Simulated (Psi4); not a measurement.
# Run report: CH$_{3}$Br, field calculation

- system: CH$_{3}$Br, SMILES CBr
- method: CISD/LANL2DZ, RHF, core potentials LANL2DZ, in an applied electric field (Psi4 1.11)

The geometry comes from this level: PBE0-D4/def2-TZVP.

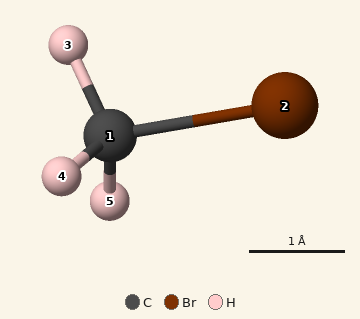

**Figure 1.** The input geometry (ball-and-stick view, seen at a tilt; atoms are numbered from 1 in the order of the input).

Input (job.py)
```python
import psi4

psi4.set_memory('1600 MB')
psi4.set_num_threads(1)
psi4.set_output_file('output.dat', False)

molecule = psi4.geometry("""
0 1
C     -0.106300     0.123600     0.088400
Br     1.001100    -1.164400    -0.833200
H      0.516500     0.973700     0.351300
H     -0.506300    -0.354100     0.978000
H     -0.905000     0.421200    -0.584500
units angstrom
symmetry c1
no_reorient
no_com
""")

psi4.set_options({
    'num_frozen_docc': 0,
    'scf_type': 'pk',
    'perturb_h': True,
    'perturb_with': 'dipole',
    'perturb_dipole': [0.002, 0.0, 0.0],
})

E, wfn = psi4.energy("cisd/LANL2DZ", return_wfn=True)
print(f'cisd/LANL2DZ energy: {E:.10f} Eh')
```

Run as:
```bash
python job.py
```

Log
```
Psi4 1.11 release

   => Loading Basis Set <=

    Name: LANL2DZ
    Role: ORBITAL
    Keyword: BASIS

    !!!  WARNING: ECP capability is in beta. Please check occupations closely.  !!!

         ---------------------------------------------------------
                                   SCF
                              RHF Reference
                        1 Threads,   1525 MiB Core
         ---------------------------------------------------------

  ==> Geometry <==

    Molecular point group: c1
    Full point group: C1

    Geometry (in Angstrom), charge = 0, multiplicity = 1:

       Center              X                  Y                   Z               Mass
    ------------   -----------------  -----------------  -----------------  -----------------
         C           -0.106300000000     0.123600000000     0.088400000000    12.000000000000
         BR           1.001100000000    -1.164400000000    -0.833200000000    78.918337600000
         H            0.516500000000     0.973700000000     0.351300000000     1.007825032230
         H           -0.506300000000    -0.354100000000     0.978000000000     1.007825032230
         H           -0.905000000000     0.421200000000    -0.584500000000     1.007825032230

  Running in c1 symmetry.

  Rotational constants: A =      5.22437  B =      0.06917  C =      0.06917 [cm^-1]
  Rotational constants: A = 156622.75729  B =   2073.57327  C =   2073.57094 [MHz]
  Nuclear repulsion =   25.638793376032272

  Charge       = 0
  Multiplicity = 1
  Electrons    = 16
  Nalpha       = 8
  Nbeta        = 8

  ==> Algorithm <==

  SCF Algorithm Type is PK.
  DIIS enabled.
  MOM disabled.
  Fractional occupation disabled.
  Guess Type is SAD.
  Energy threshold   = 1.00e-08
  Density threshold  = 1.00e-08
  Integral threshold = 1.00e-12

  ==> Primary Basis <==

  Basis Set: LANL2DZ
    Blend: LANL2DZ
    Number of shells: 15
    Number of basis functions: 23
    Number of Cartesian functions: 23
    Spherical Harmonics?: false
    Max angular momentum: 1

  Core potential: LANL2DZ
    Number of shells: 4
    Number of ECP primitives: 18
    Number of ECP core electrons: 28
    Max angular momentum: 3

  ==> Integral Setup <==

  Using in-core PK algorithm.
   Calculation information:
      Number of atoms:                   5
      Number of AO shells:              15
      Number of primitives:             33
      Number of atomic orbitals:        23
      Number of basis functions:        23

      Integral cutoff                 1.00e-12
      Number of threads:                 1

  Performing in-core PK
  Using 76452 doubles for integral storage.
  We computed 7260 shell quartets total.
  Whereas there are 7260 unique shell quartets.

  ==> DiskJK: Disk-Based J/K Matrices <==

    J tasked:                  Yes
    K tasked:                  Yes
    wK tasked:                  No
    Memory [MiB]:             1144
    Schwarz Cutoff:          1E-12

  Perturbing V by 0.002000 mu(x).
  Minimum eigenvalue in the overlap matrix is 1.7623718040E-02.
  Reciprocal condition number of the overlap matrix is 4.1916853675E-03.
    Using symmetric orthogonalization.

  ==> Pre-Iterations <==

  SCF Guess: Superposition of Atomic Densities via on-the-fly atomic UHF (no occupation information).

   -------------------------
    Irrep   Nso     Nmo
   -------------------------
     A         23      23
   -------------------------
    Total      23      23
   -------------------------

  ==> Iterations <==

                        Total Energy        Delta E     RMS |[F,P]|

   @RHF iter SAD:   -51.16031535976314   -5.11603e+01   0.00000e+00
   @RHF iter   1:   -52.50097259253493   -1.34066e+00   7.29488e-03 DIIS/ADIIS
   @RHF iter   2:   -52.52136695702905   -2.03944e-02   1.46098e-03 DIIS/ADIIS
   @RHF iter   3:   -52.52239174625856   -1.02479e-03   4.45041e-04 DIIS/ADIIS
   @RHF iter   4:   -52.52250253660527   -1.10790e-04   1.54754e-04 DIIS/ADIIS
   @RHF iter   5:   -52.52251338666966   -1.08501e-05   3.11113e-05 DIIS
   @RHF iter   6:   -52.52251436772420   -9.81055e-07   6.36534e-06 DIIS
   @RHF iter   7:   -52.52251441079717   -4.30730e-08   7.53825e-07 DIIS
   @RHF iter   8:   -52.52251441134439   -5.47217e-10   1.15182e-07 DIIS
   @RHF iter   9:   -52.52251441135995   -1.55609e-11   2.91890e-08 DIIS
   @RHF iter  10:   -52.52251441136129   -1.33582e-12   4.42734e-09 DIIS
  Energy and wave function converged.

  ==> Post-Iterations <==

    Orbital Energies [Eh]
    ---------------------

    Doubly Occupied:

       1A    -11.286199     2A     -1.065798     3A     -0.892475
       4A     -0.618336     5A     -0.617776     6A     -0.499658
       7A     -0.397954     8A     -0.397866

    Virtual:

       9A      0.155188    10A      0.279102    11A      0.307427
      12A      0.309274    13A      0.444246    14A      0.445198
      15A      0.460289    16A      0.697429    17A      0.720281
      18A      0.720330    19A      1.120267    20A      1.298952
      21A      1.360156    22A      1.361904    23A     19.149791

    Final Occupation by Irrep:
              A
    DOCC [     8 ]
    NA   [     8 ]
    NB   [     8 ]

  @RHF Final Energy:   -52.52251441136129

   => Energetics <=

    Nuclear Repulsion Energy =             25.6387933760322717
    One-Electron Energy =                -124.7704898542692575
    Two-Electron Energy =                  46.6091820668757038
    Total Energy =                        -52.5225144113612856

Computation Completed

Properties will be evaluated at   0.000000,   0.000000,   0.000000 [a0]

Properties computed using the SCF density matrix

 Multipole Moments:

 ------------------------------------------------------------------------------------
     Multipole            Electronic (a.u.)      Nuclear  (a.u.)        Total (a.u.)
 ------------------------------------------------------------------------------------

 L = 1.  Multiply by 2.5417464519 to convert [e a0] to [Debye]
 Dipole X            :        -10.9344408           10.3464395           -0.5880013
 Dipole Y            :         12.6906884          -12.0345319            0.6561565
 Dipole Z            :          9.0813702           -8.6118599            0.4695103
 Magnitude           :                                                    0.9983620

 ------------------------------------------------------------------------------------

	total time  =          1 seconds =       0.02 minutes
 MINTS: Wrapper to libmints.

   Calculation information:
      Number of threads:                 1
      Number of atoms:                   5
      Number of AO shells:              15
      Number of SO shells:              15
      Number of primitives:             33
      Number of atomic orbitals:        23
      Number of basis functions:        23

      Number of irreps:                  1
      Integral cutoff                 1.00e-12
      Number of functions per irrep: [  23 ]

 OEINTS: Overlap, kinetic, potential, dipole, and quadrupole integrals
         stored in file 35.

      Computing two-electron integrals...done
      Computed 36876 non-zero two-electron integrals.
        Stored in file 33.

        ==> Transform all two-electron integrals <==

	Presorting SO-basis two-electron integrals.
	Sorting File: SO Ints (nn|nn) nbuckets = 1
	Constructing frozen core operators
	Starting first half-transformation.
	Sorting half-transformed integrals.
	First half integral transformation complete.
	Starting second half-transformation.
	Two-electron integral transformation complete.

	total time  =          0 seconds =       0.00 minutes

        **********************************************************
        *                                                        *
        *                   CCSD Integral Sort                   *
        *                                                        *
        **********************************************************

        CC integral sort will use                      0.66 mb

        Number of (ab|cd) temporary files:                2
        Number of (ab|ci) temporary files:                3
        Starting temporary file number:                 270

        Initial sort........done.

        Sort (IJ|KL)........done.
        Sort (IJ|KA) 1/2....done.
        Sort (IJ|KA) 2/2....done.
        Sort (IA|JB)........done.
        Sort (IJ|AB)........done.
        Sort (IA|BC) 1/3....done.
        Sort (IA|BC) 2/3....done.
        Sort (IA|BC) 3/3....done.
        Sort (AB|CD) 1/2....done.
        Sort (AB|CD) 2/2....done.

	total time  =          0 seconds =       0.00 minutes

        *******************************************************
        *                                                     *
        *                        CISD                         *
        *      Singles Doubles Configuration Interaction      *
        *                                                     *
        *                                                     *
        *******************************************************

  ==> Input parameters <==

        Freeze core orbitals?                  no
        Use frozen natural orbitals?           no
        r_convergence:                  1.000e-07
        e_convergence:                  1.000e-06
        Number of DIIS vectors:                 8
        Number of frozen core orbitals:         0
        Number of active occupied orbitals:     8
        Number of active virtual orbitals:     15
        Number of frozen virtual orbitals:      0

  ==> Memory <==

        available memory =                           1525.88 mb
        minimum memory requirements for QCISD =         0.34 mb
        (T) algorithm:                                  0.30 mb (low-memory)
        memory requirements for QCISD(T) =              0.30 mb

  ==> Define tiling <==

        v(ab,cd) diagrams will be evaluated in   1 blocks.
        v(ab,ci) diagrams will be evaluated in   1 blocks over ov2.
        v(ab,ci) diagrams will be evaluated in   1 blocks over ov.

  Allocate cpu memory (     0.54 mb).....done.
  Initialize cpu memory..................done.

  Begin CISD iterations

   Iter  DIIS          Energy       d(Energy)          |d(T)|     time
      0   0 1   -0.1172557599   -0.1172557599    0.2030979274        0
      1   1 1   -0.1254008117   -0.0081450518    0.0369528042        0
      2   2 1   -0.1301659420   -0.0047651303    0.0134842564        0
      3   3 1   -0.1308659457   -0.0007000037    0.0038607232        0
      4   4 1   -0.1309298815   -0.0000639358    0.0009528297        0
      5   5 1   -0.1309336434   -0.0000037619    0.0002165402        0
      6   6 1   -0.1309338302   -0.0000001867    0.0000430070        0
      7   7 1   -0.1309338366   -0.0000000065    0.0000096703        0
      8   8 1   -0.1309338370   -0.0000000003    0.0000025271        0
      9   8 2   -0.1309338370   -0.0000000000    0.0000004284        0
     10   8 3   -0.1309338370   -0.0000000000    0.0000001082        0
     11   8 4   -0.1309338370   -0.0000000000    0.0000000217        0

  CISD iterations converged!

  CISD variational energy:      -0.130933836975
  CISD transition energy:       -0.130933836805

        OS SCS-MP2 correlation energy:          -0.114914326513
        SS SCS-MP2 correlation energy:          -0.007164607033
        SCS-MP2 correlation energy:             -0.122078933546
      * SCS-MP2 total energy:                  -52.644593344907

        OS MP2 correlation energy:              -0.095761938761
        SS MP2 correlation energy:              -0.021493821099
        MP2 correlation energy:                 -0.117255759859
      * MP2 total energy:                      -52.639770171221

        OS CISD correlation energy:             -0.112643399075
        SS CISD correlation energy:             -0.018290437730
        CISD correlation energy:                -0.130933836975
      * CISD total energy:                     -52.653448248336

  Total time for CISD iterations:       0.03 s (user)
                                        0.07 s (system)
                                           0 s (total)

  Time per iteration:                   0.00 s (user)
                                        0.01 s (system)
                                        0.00 s (total)

	total time  =          0 seconds =       0.00 minutes
```

Standard output
```
cisd/LANL2DZ energy: -52.6534482483 Eh
```

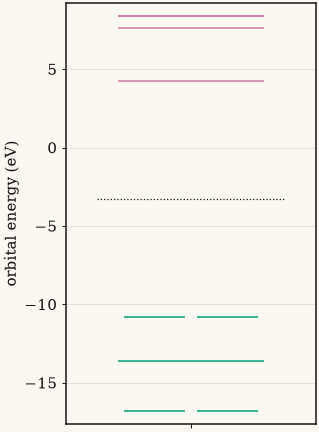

**Figure 2.** Orbital energies near the frontier (SCF reference); the dotted line parts filled from empty levels, and levels within 0.02 eV of each other stand side by side. Highest filled −10.83 eV, lowest empty 4.22 eV, 15.05 eV apart.

Results in brief

- outcome: converged
- total energy: −52.653448 hartree
- SCF energy: −52.522514 hartree
- MP2 energy: −52.639770 hartree
- correlation energy: −0.130934 hartree
- basis functions: 23
- HOMO of the SCF reference: −10.83 eV
- LUMO of the SCF reference: 4.22 eV
- hardware: 1 thread of AMD EPYC (Zen 3), 24 GiB of memory available, shared host
- wall time: 2.2 s
- peak memory: 0.2 GiB
